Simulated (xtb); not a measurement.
**Run report: GeN2H4Cl2, energy and gradient calculation**

GeN2H4Cl2, SMILES [NH2][Ge]([NH2])([Cl])[Cl], computed with GFN-FF (xtb 6.7.1).

The geometry comes from this level: PBE0-D4/def2-TZVP.

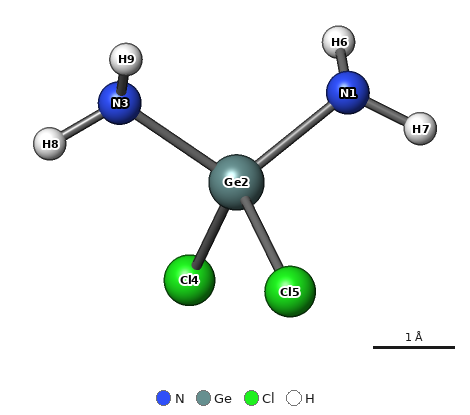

The structure as given in the input (ball-and-stick view, seen at a tilt; atoms are numbered from 1 in the order of the input). Sticks mark near contacts. Bond lengths as drawn: Cl–Ge 2.15 Å, Ge–N 1.80 Å and H–N 1.01 Å.

Input file (struc.tmol):
```
$coord
     -0.495864135102      2.923217342184     -0.356024401879  n
      0.147398637721     -0.404968308507     -0.726410722306  ge
      0.173665830853     -1.839459409711      2.366881971094  n
     -2.568137803366     -2.547350815996     -2.858966653946  cl
      3.617691692984     -0.579767975035     -2.832888433426  cl
     -2.202664770864      3.318548047455      0.404590363282  h
     -0.211649325958      3.972393286576     -1.924686057931  h
      0.169508433379     -3.747893822970      2.363669436682  h
      1.537481174996     -1.182212663566      3.531331209088  h
$end
```

File detailed.inp:
```
$chrg 0
$spin 0
$end
```

Launch command:
```bash
xtb struc.tmol --gfnff --grad --input detailed.inp | tee out.txt
```

The program's output:
```
* xtb version 6.7.1
   ID    Z sym.   atoms
    1    7 n      1, 3
    2   32 ge     2
    3   17 cl     4, 5
    4    1 h      6-9

           -------------------------------------------------
          |                Calculation Setup                |
           -------------------------------------------------

          program call               : xtb struc.tmol --gfnff --grad --input detailed.inp
          coordinate file            : struc.tmol
          omp threads                :                     1

          ==================== Thresholds ====================
          CN  :   150.00000
          rep :   500.00000
          disp:  2500.00000
          HB1 :   250.00000
          HB2 :   450.00000

          Pauling EN used:
          Z : 1  EN :  2.20
          Z : 7  EN :  3.04
          Z :17  EN :  3.16
          Z :32  EN :  2.01
          electric field strengths (au): 0.000

           -------------------------------------------------
          |           Force Field Initialization            |
           -------------------------------------------------

          distances ...
          ----------------------------------------
          generating topology and atomic info file ...
          pair mat ...
          computing topology distances matrix with Floyd-Warshall algo ...
          making topology EEQ charges ...
          #fragments for EEQ constrain: 1
          ----------------------------------------
          generating topology and atomic info file ...
          pair mat ...
          computing topology distances matrix with Floyd-Warshall algo ...
          making topology EEQ charges ...
          #fragments for EEQ constrain: 1
          rings ...
          # BATM   32
          # H in HB   4

  atom   neighbors  erfCN metchar sp-hybrid imet pi  qest     coordinates
    1  n       3    2.78   0.00         3    0    0  -0.335   -0.495864    2.923217   -0.356024
    2  ge      4    3.49   0.01         3    0    0   0.342    0.147399   -0.404968   -0.726411
    3  n       3    2.78   0.00         3    0    0  -0.335    0.173666   -1.839459    2.366882
    4  cl      1    0.97   0.00         0    0    0  -0.147   -2.568138   -2.547351   -2.858967
    5  cl      1    0.97   0.00         0    0    0  -0.147    3.617692   -0.579768   -2.832888
    6  h       1    0.98   0.00         0    0    0   0.155   -2.202665    3.318548    0.404590
    7  h       1    0.98   0.00         0    0    0   0.155   -0.211649    3.972393   -1.924686
    8  h       1    0.98   0.00         0    0    0   0.155    0.169508   -3.747894    2.363669
    9  h       1    0.98   0.00         0    0    0   0.155    1.537481   -1.182213    3.531331

          #atoms :   9
          #bonds :   8
          #angl  :   12
          #tors  :   14
          #nmol  :   1
          #optfrag :   1
           -------------------------------------------------
          |                   G F N - F F                   |
          |          A general generic force-field          |
          |                  Version 1.0.3                  |
           -------------------------------------------------
          Number of HB bonds (bound hydrogen)     72
          Number of HB bonds (unbound hydrogen)   72
          Number of XB bonds                      0

 E+G (total)                   0 d,  0 h,  0 min,  0.000 sec
 distance/D3 list               ...        0 min,  0.000 sec (  0.909%)
 non bonded repulsion           ...        0 min,  0.000 sec ( 13.697%)
 dCN                            ...        0 min,  0.000 sec (  7.152%)
 EEQ energy and q               ...        0 min,  0.000 sec (  7.579%)
 D3                             ...        0 min,  0.000 sec ( 10.817%)
 EEQ gradient                   ...        0 min,  0.000 sec (  2.383%)
 bonds                          ...        0 min,  0.000 sec (  7.584%)
 bend and torsion               ...        0 min,  0.000 sec ( 13.369%)
 bonded ATM                     ...        0 min,  0.000 sec (  5.143%)
 HB/XB (incl list setup)        ...        0 min,  0.000 sec ( 24.026%)

         :::::::::::::::::::::::::::::::::::::::::::::::::::::
         ::                     SUMMARY                     ::
         :::::::::::::::::::::::::::::::::::::::::::::::::::::
         :: total energy              -0.923730017666 Eh    ::
         :: gradient norm              0.036477364467 Eh/a0 ::
         ::.................................................::
         :: bond energy               -0.932028205389 Eh    ::
         :: angle energy               0.022119409908 Eh    ::
         :: torsion energy             0.001509902893 Eh    ::
         :: repulsion energy           0.056579089326 Eh    ::
         :: electrostat energy        -0.066768625313 Eh    ::
         :: dispersion energy         -0.005025938373 Eh    ::
         :: HB energy                 -0.000000266184 Eh    ::
         :: XB energy                  0.000000000000 Eh    ::
         :: bonded atm energy         -0.000115384535 Eh    ::
         :: external energy            0.000000000000 Eh    ::
         :: add. restraining           0.000000000000 Eh    ::
         :: total charge              -0.000000000000 e     ::
         :::::::::::::::::::::::::::::::::::::::::::::::::::::

           -------------------------------------------------
          |                Property Printout                |
           -------------------------------------------------

molecular dipole:
                 x           y           z       tot (Debye)
 q only:       -0.100       0.306       0.559       1.640

           -------------------------------------------------
          | TOTAL ENERGY               -0.923730017666 Eh   |
          | GRADIENT NORM               0.036477364467 Eh/α |
           -------------------------------------------------
########################################################################
[WARNING] Runtime exception occurred
-1- gfnff_setup: Could not read topology file.
########################################################################

------------------------------------------------------------------------
------------------------------------------------------------------------
 total:
 *  cpu-time:     0 d,  0 h,  0 min,  0.002 sec
 * ratio c/w:     0.995 speedup
 SCF:
 *  cpu-time:     0 d,  0 h,  0 min,  0.000 sec
 * ratio c/w:     1.000 speedup
```

Standard error:
```
normal termination of xtb
```

Summary:

```csv
quantity,value
outcome,converged
total energy,−0.923730 hartree
dispersion energy,−0.005026 hartree
largest force,1.158 eV/Å
dipole moment,1.64 D
hardware,"1 thread of Intel Xeon (Sapphire Rapids), 16 GiB of memory available, shared host"
peak memory,0.072 GiB
```
